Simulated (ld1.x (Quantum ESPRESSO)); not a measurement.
**Pseudopotential generation for iron: PAW, PBEsol**

Aim: build the potential from the settings below, then test how well it stands in for the atom: other configurations, scattering, ghost states and the plane-wave cutoff that it needs.

Program: ld1.x (Quantum ESPRESSO) 7.5. Reference atom: PBEsol, scalar-relativistic, spherical and spin-unpolarised. All values are calculated.

## 1. The design

The settings as typed:

| Item | Value |
| --- | --- |
| element | iron (Fe, Z = 26) |
| type | PAW |
| frozen core | [Ne] |
| valence charge | 16 |
| reference configuration | 3s2 3p6 3d6 4s2 4p0 |
| partial waves | 3s (bound): rcut 1.30, rcutus 1.45 bohr; 4s (bound): rcut 1.30, rcutus 1.45 bohr; 3p (bound): rcut 1.45, rcutus 1.60 bohr; 4p (bound, empty): rcut 1.45, rcutus 1.60 bohr; 3d (bound): rcut 1.20, rcutus 1.55 bohr; 3d channel at 0.45 Ry: rcut 1.20, rcutus 1.55 bohr |
| local potential | all-electron potential smoothed inside 1.10 bohr (lloc = -1) |
| core correction | Bessel-smoothed model core inside 1.15 bohr |
| augmentation charge | BESSEL, radius 1.15 bohr |

An earlier all-electron run gives the scale for the radii.

All-electron outer shells of the reference configuration (PBEsol, scalar-relativistic, ld1.x):

```json
{"shell": "2s", "level (eV)": "-818.84", "outermost node (bohr)": "0.08", "outermost maximum (bohr)": "0.22"}
{"shell": "2p", "level (eV)": "-697.99", "outermost node (bohr)": "–", "outermost maximum (bohr)": "0.18"}
{"shell": "3s", "level (eV)": "-93.77", "outermost node (bohr)": "0.33", "outermost maximum (bohr)": "0.70"}
{"shell": "3p", "level (eV)": "-59.92", "outermost node (bohr)": "0.30", "outermost maximum (bohr)": "0.72"}
{"shell": "3d", "level (eV)": "-7.53", "outermost node (bohr)": "–", "outermost maximum (bohr)": "0.71"}
{"shell": "4s", "level (eV)": "-5.31", "outermost node (bohr)": "1.00", "outermost maximum (bohr)": "2.41"}
{"shell": "4p", "level (eV)": "-1.30", "outermost node (bohr)": "1.10", "outermost maximum (bohr)": "3.29"}
```

## 2. Generating the potential

Contents of Fe.in:

```
 &input
   title='Fe', zed=26., rel=1, dft='PBESOL', iswitch=3,
   config='[Ar] 3d6 4s2 4p0',
   nld=3, rlderiv=1.75, eminld=-9.0, emaxld=5.0, deld=0.04
 /
 &inputp
   pseudotype=3, lpaw=.true., tm=.true., lloc=-1, rcloc=1.10,
   nlcc=.true., new_core_ps=.true., rcore=1.15,
   which_augfun='BESSEL', rmatch_augfun=1.15,
   file_pseudopw='Fe.UPF', file_wfcaegen='ae.wfc', file_wfcncgen='nc.wfc', file_beta='beta', file_chi='chi', file_wfcusgen='us.wfc'
 /
6
3S  1  0   2.00   0.00  1.30  1.45  0.0
4S  2  0   2.00   0.00  1.30  1.45  0.0
3P  2  1   6.00   0.00  1.45  1.60  0.0
4P  3  1   0.00   0.00  1.45  1.60  0.0
3D  3  2   6.00   0.00  1.20  1.55  0.0
3D  3  2   0.00   0.45  1.20  1.55  0.0
 &test
   configts(1)='3s2 3p6 3d6 4s2 4p0'
 /
```

Run with:

```
$ ld1.x < Fe.in > Fe.out
```

What the program wrote to Fe.out (without the banner and most projector matrices):

```text
     Program LD1 v.7.5
     --------------------------- All-electron run ----------------------------

     Fe
     scalar relativistic calculation

     atomic number is 26.00
     dft =PBESOL   lsd =0 sic =0 latt =0  beta=0.20 tr2=1.0E-14
     Exchange-correlation= PBESOL
                           (   1   4  10   8   0   0   0)
     mesh =1191 r(mesh) = 101.18024 a.u. xmin = -7.00 dx = 0.01250
     1 Ry =  13.60569312 eV, c = 137.03599908

     n l     nl                  e(Ry)          e(Ha)          e(eV)
     1 0     1S 1( 2.00)      -513.8799      -256.9400     -6991.6928
     2 0     2S 1( 2.00)       -60.1837       -30.0918      -818.8409
     2 1     2P 1( 6.00)       -51.3016       -25.6508      -697.9943
     3 0     3S 1( 2.00)        -6.8917        -3.4458       -93.7661
     3 1     3P 1( 6.00)        -4.4043        -2.2022       -59.9241
     3 2     3D 1( 6.00)        -0.5534        -0.2767        -7.5291
     4 0     4S 1( 2.00)        -0.3903        -0.1952        -5.3104
     4 1     4P 1( 0.00)        -0.0955        -0.0477        -1.2992

     final scf error:  3.2E-15 reached in  33 iterations

     Etot =   -2542.526533 Ry,   -1271.263267 Ha,  -34592.835771 eV

     Ekin =    2572.635545 Ry,    1286.317773 Ha,   35002.489744 eV
     Encl =   -6082.404145 Ry,   -3041.202072 Ha,  -82755.324243 eV
     Eh   =    1075.906622 Ry,     537.953311 Ha,   14638.455326 eV
     Exc  =    -108.664556 Ry,     -54.332278 Ha,   -1478.456598 eV

     normalization and overlap integrals

     s(1S/1S) =  1.000000  <r> =   0.0585  <r2> =    0.0046  r(max) =   0.0385
     s(2S/2S) =  1.000000  <r> =   0.2672  <r2> =    0.0843  r(max) =   0.2213
     s(2P/2P) =  1.000000  <r> =   0.2357  <r2> =    0.0683  r(max) =   0.1790
     s(3S/3S) =  1.000000  <r> =   0.8113  <r2> =    0.7603  r(max) =   0.6990
     s(3P/3P) =  1.000000  <r> =   0.8582  <r2> =    0.8698  r(max) =   0.7167
     s(3D/3D) =  1.000000  <r> =   1.1413  <r2> =    1.7660  r(max) =   0.7078
     s(4S/4S) =  1.000000  <r> =   2.9755  <r2> =   10.3099  r(max) =   2.4095
     s(4P/4P) =  1.000000  <r> =   4.4149  <r2> =   23.5862  r(max) =   3.2933

     ------------------------ End of All-electron run ------------------------

     --------------------- Generating PAW atomic setup --------------------

      Generating local potential from pseudized AE potential:
      Matching radius rcloc =   1.1000

      Local pseudo, rcloc= 1.096 Estimated cut-off energy=    20.63 Ry

      Computing core charge for nlcc:

       r > 1.15 : true rho core
      Core charge pseudized with two Bessel functions
      Integrated core pseudo-charge :   0.01
      Wfc-us  3S rcutus= 1.443  Estimated cut-off energy=    26.42 Ry
      Wfc-us  4S rcutus= 1.443  Estimated cut-off energy=    54.42 Ry
      Wfc-us  3P rcutus= 1.595  Estimated cut-off energy=    33.73 Ry
      Wfc-us  4P rcutus= 1.595  Estimated cut-off energy=    63.93 Ry
      Wfc-us  3D rcutus= 1.556  Estimated cut-off energy=    47.97 Ry
      Wfc-us  3D rcutus= 1.556  Estimated cut-off energy=    64.51 Ry

     Required augmentation: BESSEL   radius:    1.150000
     Suggested rho cutoff for augmentation:  74.75 Ry

     Estimated PAW energy = -326.200958 Ryd

     The PAW screened D coefficients
     5.91337     4.65186     0.00000     0.00000     0.00000     0.00000
     4.65186     2.26248     0.00000     0.00000     0.00000     0.00000
     0.00000     0.00000    -2.33240     0.65469     0.00000     0.00000
     0.00000     0.00000     0.65469     0.13224     0.00000     0.00000
     0.00000     0.00000     0.00000     0.00000    -1.11599    -0.57760
     0.00000     0.00000     0.00000     0.00000    -0.57760    -0.29750

     The PAW descreened D coefficients (US)
     5.10202     0.85274     0.00000     0.00000     0.00000     0.00000
     0.85274    -0.24344     0.00000     0.00000     0.00000     0.00000
     0.00000     0.00000     6.85680    -1.10268     0.00000     0.00000
     0.00000     0.00000    -1.10268    -1.58714     0.00000     0.00000
     0.00000     0.00000     0.00000     0.00000     6.86113     4.36981
     0.00000     0.00000     0.00000     0.00000     4.36981     2.79324

     ------------------- End of pseudopotential generation -------------------

     [... the all-electron block is printed once more ...]


     Computing logarithmic derivative in   1.75185
     Computing logarithmic derivative in   1.75185
     Computing the partial wave expansion
     R is outside the sphere for l=    0 j= 0.00
     R is outside the sphere for l=    0 j= 0.00
     R is outside the sphere for l=    1 j= 0.00
     R is outside the sphere for l=    1 j= 0.00
     R is outside the sphere for l=    2 j= 0.00
     R is outside the sphere for l=    2 j= 0.00

     ---------------------- Testing the pseudopotential ----------------------

     Fe
     scalar relativistic calculation

     atomic number is 26.00   valence charge is 16.00
     dft = SLA  PW   PSX  PSC   lsd =0 sic =0 latt =0  beta=0.20 tr2=1.0E-14
     mesh =1191 r(mesh) = 101.18024 xmin = -7.00 dx = 0.01250

     n l     nl             e AE (Ry)        e PS (Ry)    De AE-PS (Ry)
     1 0     3S   1( 2.00)       -6.89168       -6.89166       -0.00002
     2 1     3P   1( 6.00)       -4.40434       -4.40431       -0.00003
     3 2     3D   1( 6.00)       -0.55338       -0.55335       -0.00003
     2 0     4S   1( 2.00)       -0.39031       -0.39031       -0.00000
     3 1     4P   1( 0.00)       -0.09549       -0.09549       -0.00000

     eps = 9.7E-15  iter = 12

     Etot =   -2542.526533 Ry,   -1271.263267 Ha,  -34592.835771 eV
     Etotps =  -326.200818 Ry,    -163.100409 Ha,   -4438.188227 eV

     Ekin =     280.346255 Ry,     140.173127 Ha,    3814.305109 eV
     Encl =    -708.681978 Ry,    -354.340989 Ha,   -9642.109513 eV
     Ehrt =     210.799465 Ry,     105.399733 Ha,    2868.072838 eV
     Ecxc =    -108.664560 Ry,     -54.332280 Ha,   -1478.456661 eV
     (Ecc =      -0.004826 Ry,      -0.002413 Ha,      -0.065659 eV)

     ---------------------- End of pseudopotential test ----------------------
```

It took 2.2 s on 1 thread of Neoverse-V1, shared host. This counts the later configuration tests of the new file too.

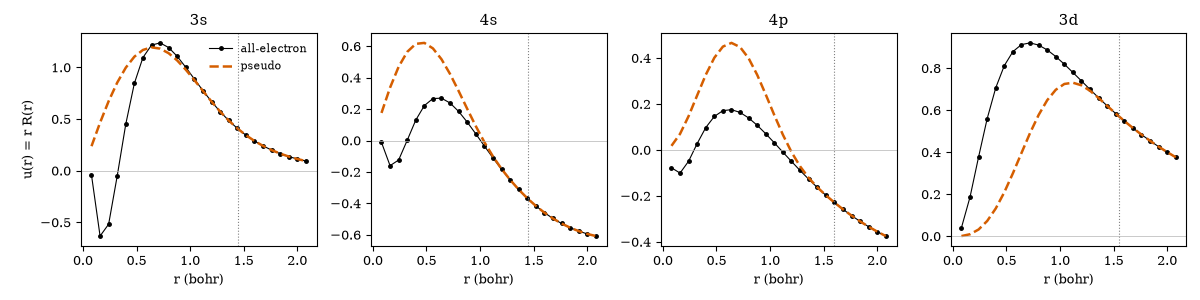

All-electron and pseudo partial waves (3s, 4s, 4p, 3d), with the matching radii dotted. The curves join 26 sampled radii, too few to resolve the innermost nodes.

## 3. Transferability test

Contents of Fe.test.in:

```
 &input
   title='Fe', zed=26., rel=1, dft='PBESOL', iswitch=2,
   config='[Ar] 3d6 4s2 4p0'
 /
 &test
   file_pseudo='Fe.UPF', nconf=8,
   configts(1)='3s2 3p6 3d6 4s2 4p0',
   configts(2)='3s2 3p6 3d6 4s1 4p0',
   configts(3)='3s2 3p6 3d6 4s0 4p0',
   configts(4)='3s2 3p6 3d5 4s0 4p0',
   configts(5)='3s2 3p6 3d7 4s1 4p0',
   configts(6)='3s2 3p6 3d5 4s2 4p1',
   configts(7)='3s2 3p6 3d7 4s0 4p0',
   configts(8)='3s2 3p6 3d4 4s0 4p0'
 /
```

Run with:

```
$ ld1.x < Fe.test.in > Fe.test.out
```

Fe.test.out, the pseudopotential blocks:

```text
     ---------------------- Testing the pseudopotential ----------------------

     Fe
     scalar relativistic calculation

     atomic number is 26.00   valence charge is 16.00
     dft =SLA  PW   PSX  PSC   lsd =0 sic =0 latt =0  beta=0.20 tr2=1.0E-14
     mesh =1191 r(mesh) = 101.18024 xmin = -7.00 dx = 0.01250

     n l     nl             e AE (Ry)        e PS (Ry)    De AE-PS (Ry)
     1 0     3S   1( 2.00)       -6.89168       -6.89166       -0.00002
     2 1     3P   1( 6.00)       -4.40434       -4.40431       -0.00003
     3 2     3D   1( 6.00)       -0.55338       -0.55336       -0.00003
     2 0     4S   1( 2.00)       -0.39031       -0.39031       -0.00000
     3 1     4P   1( 0.00)       -0.09549       -0.09549       -0.00000

     eps = 3.6E-15  iter = 11

     Etot =   -2542.526533 Ry,   -1271.263267 Ha,  -34592.835771 eV
     Etotps =  -326.200820 Ry,    -163.100410 Ha,   -4438.188247 eV

     Ekin =     280.346228 Ry,     140.173114 Ha,    3814.304747 eV
     Encl =    -708.681953 Ry,    -354.340976 Ha,   -9642.109173 eV
     Ehrt =     210.799465 Ry,     105.399732 Ha,    2868.072830 eV
     Ecxc =    -108.664560 Ry,     -54.332280 Ha,   -1478.456652 eV
     (Ecc =      -0.004826 Ry,      -0.002413 Ha,      -0.065659 eV)

     ---------------------- End of pseudopotential test ----------------------

     ---------------------- Testing the pseudopotential ----------------------

     Fe
     [...]
     n l     nl             e AE (Ry)        e PS (Ry)    De AE-PS (Ry)
     1 0     3S   1( 2.00)       -7.51873       -7.51340       -0.00533  !
     2 1     3P   1( 6.00)       -5.03237       -5.02703       -0.00535  !
     3 2     3D   1( 6.00)       -1.17477       -1.17117       -0.00361
     2 0     4S   1( 1.00)       -0.90596       -0.90723        0.00127
     3 1     4P   1( 0.00)       -0.53612       -0.53661        0.00050

     eps = 6.8E-15  iter = 13

     Etot =   -2541.883795 Ry,   -1270.941898 Ha,  -34584.090870 eV
     Etotps =  -325.557520 Ry,    -162.778760 Ha,   -4429.435717 eV
     dEtot_ae =       0.642738 Ry
     dEtot_ps =       0.643299 Ry,   Delta E=      -0.000561 Ry

     [...]
     ---------------------- End of pseudopotential test ----------------------

     ---------------------- Testing the pseudopotential ----------------------

     Fe
     [...]
     n l     nl             e AE (Ry)        e PS (Ry)    De AE-PS (Ry)
     1 0     3S   1( 2.00)       -8.24446       -8.23015       -0.01431  !
     2 1     3P   1( 6.00)       -5.75858       -5.74332       -0.01527  !
     3 2     3D   1( 6.00)       -1.88776       -1.87790       -0.00986  !
     2 0     4S   1( 0.00)       -1.46946       -1.47451        0.00504  !
     3 1     4P   1( 0.00)       -1.03466       -1.03954        0.00488

     eps = 5.9E-15  iter = 15

     Etot =   -2540.699320 Ry,   -1270.349660 Ha,  -34567.975261 eV
     Etotps =  -324.370091 Ry,    -162.185046 Ha,   -4413.279921 eV
     dEtot_ae =       1.827214 Ry
     dEtot_ps =       1.830728 Ry,   Delta E=      -0.003514 Ry

     [...]
     ---------------------- End of pseudopotential test ----------------------

     ---------------------- Testing the pseudopotential ----------------------

     Fe
     [...]
     n l     nl             e AE (Ry)        e PS (Ry)    De AE-PS (Ry)
     1 0     3S   1( 2.00)       -9.61863       -9.64235        0.02371  !
     2 1     3P   1( 6.00)       -7.11442       -7.13640        0.02199  !
     3 2     3D   1( 5.00)       -3.17346       -3.19329        0.01984  !
     2 0     4S   1( 0.00)       -2.27969       -2.27515       -0.00454
     3 1     4P   1( 0.00)       -1.75335       -1.78913        0.03578  !

     eps = 4.0E-15  iter = 15

     Etot =   -2538.186606 Ry,   -1269.093303 Ha,  -34533.788044 eV
     Etotps =  -321.856791 Ry,    -160.928395 Ha,   -4379.084724 eV
     dEtot_ae =       4.339928 Ry
     dEtot_ps =       4.344029 Ry,   Delta E=      -0.004101 Ry

     [...]
     ---------------------- End of pseudopotential test ----------------------

     ---------------------- Testing the pseudopotential ----------------------

     Fe
     [...]
     n l     nl             e AE (Ry)        e PS (Ry)    De AE-PS (Ry)
     1 0     3S   1( 2.00)       -6.55804       -6.54878       -0.00926  !
     2 1     3P   1( 6.00)       -4.08082       -4.07006       -0.01076  !
     3 2     3D   1( 7.00)       -0.28171       -0.27799       -0.00373
     2 0     4S   1( 1.00)       -0.31314       -0.31729        0.00415
     3 1     4P   1( 0.00)       -0.06039       -0.06081        0.00042

     eps = 9.3E-15  iter = 22

     Etot =   -2542.585374 Ry,   -1271.292687 Ha,  -34593.636338 eV
     Etotps =  -326.254198 Ry,    -163.127099 Ha,   -4438.914498 eV
     dEtot_ae =      -0.058841 Ry
     dEtot_ps =      -0.053378 Ry,   Delta E=      -0.005462 Ry

     [...]
     ---------------------- End of pseudopotential test ----------------------

     ---------------------- Testing the pseudopotential ----------------------

     Fe
     [...]
     n l     nl             e AE (Ry)        e PS (Ry)    De AE-PS (Ry)
     1 0     3S   1( 2.00)       -7.44994       -7.47684        0.02690  !
     2 1     3P   1( 6.00)       -4.94801       -4.97092        0.02291  !
     3 2     3D   1( 5.00)       -1.03734       -1.05832        0.02098  !
     2 0     4S   1( 2.00)       -0.55110       -0.54489       -0.00622  !
     3 1     4P   1( 1.00)       -0.19264       -0.19442        0.00178

     eps = 9.2E-15  iter = 22

     Etot =   -2541.881497 Ry,   -1270.940748 Ha,  -34584.059598 eV
     Etotps =  -325.547528 Ry,    -162.773764 Ha,   -4429.299757 eV
     dEtot_ae =       0.645037 Ry
     dEtot_ps =       0.653292 Ry,   Delta E=      -0.008255 Ry

     [...]
     ---------------------- End of pseudopotential test ----------------------

     ---------------------- Testing the pseudopotential ----------------------

     Fe
     [...]
     n l     nl             e AE (Ry)        e PS (Ry)    De AE-PS (Ry)
     1 0     3S   1( 2.00)       -7.12003       -7.10618       -0.01385  !
     2 1     3P   1( 6.00)       -4.64562       -4.62763       -0.01799  !
     3 2     3D   1( 7.00)       -0.84291       -0.83782       -0.00509  !
     2 0     4S   1( 0.00)       -0.78389       -0.79410        0.01021  !
     3 1     4P   1( 0.00)       -0.44991       -0.45235        0.00243

     eps = 7.5E-15  iter = 23

     Etot =   -2542.041982 Ry,   -1271.020991 Ha,  -34586.243109 eV
     Etotps =  -325.703971 Ry,    -162.851986 Ha,   -4431.428281 eV
     dEtot_ae =       0.484552 Ry
     dEtot_ps =       0.496848 Ry,   Delta E=      -0.012297 Ry

     [...]
     ---------------------- End of pseudopotential test ----------------------

     ---------------------- Testing the pseudopotential ----------------------

     Fe
     [...]
     n l     nl             e AE (Ry)        e PS (Ry)    De AE-PS (Ry)
     1 0     3S   1( 2.00)      -11.18304      -11.31605        0.13301  !
     2 1     3P   1( 6.00)       -8.65631       -8.76482        0.10851  !
     3 2     3D   1( 4.00)       -4.65504       -4.77751        0.12246  !
     2 0     4S   1( 0.00)       -3.19327       -3.18208       -0.01119  !
     3 1     4P   1( 0.00)       -2.58439       -2.72625        0.14186  !

     eps = 5.4E-15  iter = 21

     Etot =   -2534.287505 Ry,   -1267.143752 Ha,  -34480.738072 eV
     Etotps =  -317.894006 Ry,    -158.947003 Ha,   -4325.168292 eV
     dEtot_ae =       8.239029 Ry
     dEtot_ps =       8.306813 Ry,   Delta E=      -0.067785 Ry

     [...]
     ---------------------- End of pseudopotential test ----------------------
```

Excitation and ionisation energies from 3s2 3p6 3d6 4s2 4p0, with the error of the potential.

```tsv
valence configuration	charge	ΔE all-electron (eV)	error AE − PS (meV)
3s2 3p6 3d6 4s1 4p0	+1	8.745	-7.6
3s2 3p6 3d6 4s0 4p0	+2	24.861	-48
3s2 3p6 3d5 4s0 4p0	+3	59.048	-56
3s2 3p6 3d7 4s1 4p0	0	-0.801	-74
3s2 3p6 3d5 4s2 4p1	0	8.776	-112
3s2 3p6 3d7 4s0 4p0	+1	6.593	-167
3s2 3p6 3d4 4s0 4p0	+4	112.098	-922
```

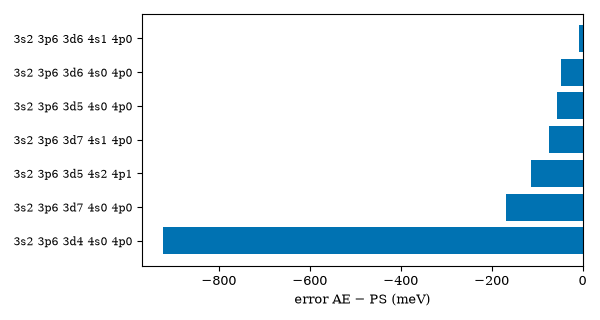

Error of the potential in each test configuration.

## 4. Scattering by logarithmic derivatives

Taken from the files of the generation run. The phase is arctan(r·u′/u) with u = r·R, unwrapped, with energies in Ry. A pole is an energy at which the radial function vanishes at the test radius. The pseudo phase is shifted by a multiple of π to meet the all-electron one at the reference energy. Levels narrower than the energy grid can be missing from the poles. Left out: p, where the overlap operator is not positive , so their phases aren't trusted. The last column is the largest difference on the grid between −1 and +1 Ry.

| channel | radius (bohr) | reference (Ry) | poles AE | poles PS | window around the reference with phases within 0.05 rad (Ry) | largest difference near zero (rad) |
| --- | --- | --- | --- | --- | --- | --- |
| s | 1.75 | -0.39 | -6.68 | -6.68 | the whole range | 0.001 |
| d | 1.75 | -0.55 | 0.17 | 0.17 | the whole range | 0.000 |

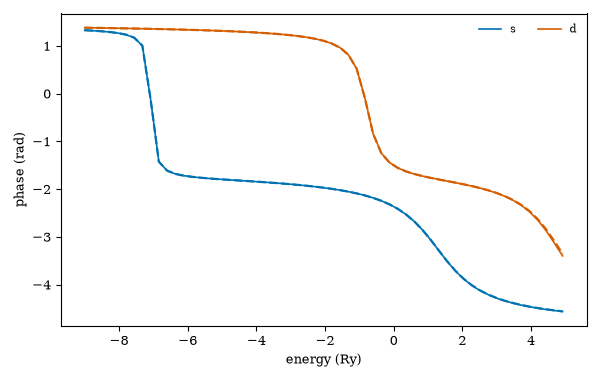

Phases by channel: all-electron solid, pseudo dashed.

## 5. Plane-wave convergence, by spherical Bessel functions

This step uses the generator's waves and projectors in a separate script. Basis: spherical Bessel functions vanishing at 20 bohr, q² up to the cutoff; potential fixed at the reference.

No cutoffs are read. The overlap operator is not positive in p (lowest eigenvalue -3.192), so the test is not defined there. The ghost test is not conclusive.

## 6. What came out

```
                                                quantity                              value
                                                 cutoffs                     not determined
                                            bound ghosts                     not determined
                            largest test error (AE − PS)  -922 meV, for 3s2 3p6 3d4 4s0 4p0
largest phase difference near zero energy, channels read                          0.001 rad
         lowest eigenvalue of the overlap (Bessel basis)                         -3.192 (p)
```

The overlap operator is not positive definite in p, so a plane-wave run would break down once the basis is large enough. The worst unpolarised test, 3s2 3p6 3d4 4s0 4p0, is off by 922 meV on 112.1 eV; by total energies transferability rates as poor. That test lies far up in energy; among those under 40 eV, nearer to bonding, the largest error is 167 meV. No cutoffs are read. Ghosts could not be judged. Near zero energy the phases of the channels with partial waves that could be evaluated agree within 0.001 rad. All of this concerns the isolated atom, not yet a solid.
